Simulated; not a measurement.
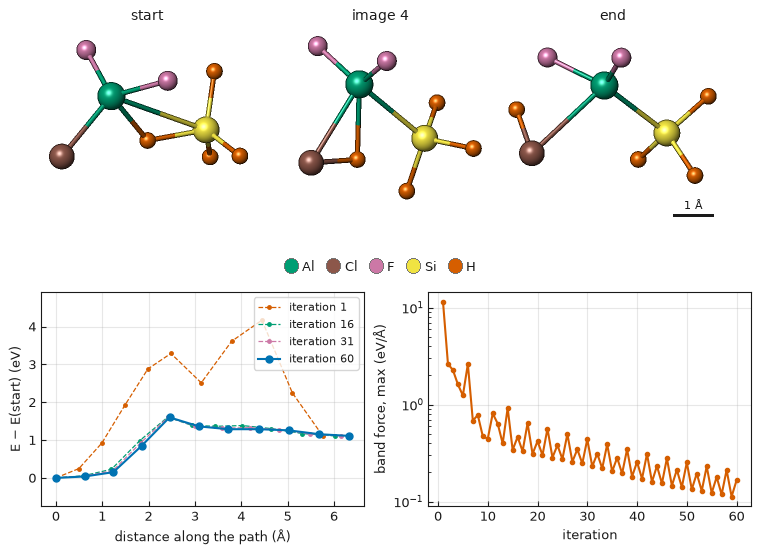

A nudged-elastic-band calculation for AlSiH$_{4}$ClF$_{2}$. Images are numbered from 0 (start) to 10 (end). The plot follows the band through its iterations. The picture is a ball-and-stick view, seen at a tilt.

These are results of RKS PBE/def2-SVP, not measurements. Set-up: 9 movable images; climbing image; force threshold 0.05 eV/Å; iteration limit 60; optimiser L-BFGS; starting path through a guess of the saddle point.

Question: Did the band converge, and can the barrier be trusted?

Answer: The result isn't final. The band hadn't converged when the run stopped after 60 iterations. The largest component of the band force went from 12 to 0.17 eV/Å. The barrier read from it is provisional, though the highest image hardly moved in the last two iterations. The first iteration put the highest image at 4.17 eV. The energy climbs by 1.60 eV to image 4 and then falls by 0.49 eV, so the end point sits at +1.11 eV.

Cost: the PBE/def2-SVP path search behind this (9 atoms in its input) lasted 7.6 min of wall time on 2 threads of Intel Xeon 6975P-C (Granite Rapids), with a peak memory of 0.16 GiB. The host was shared, so the time is rough. The program was a development build.
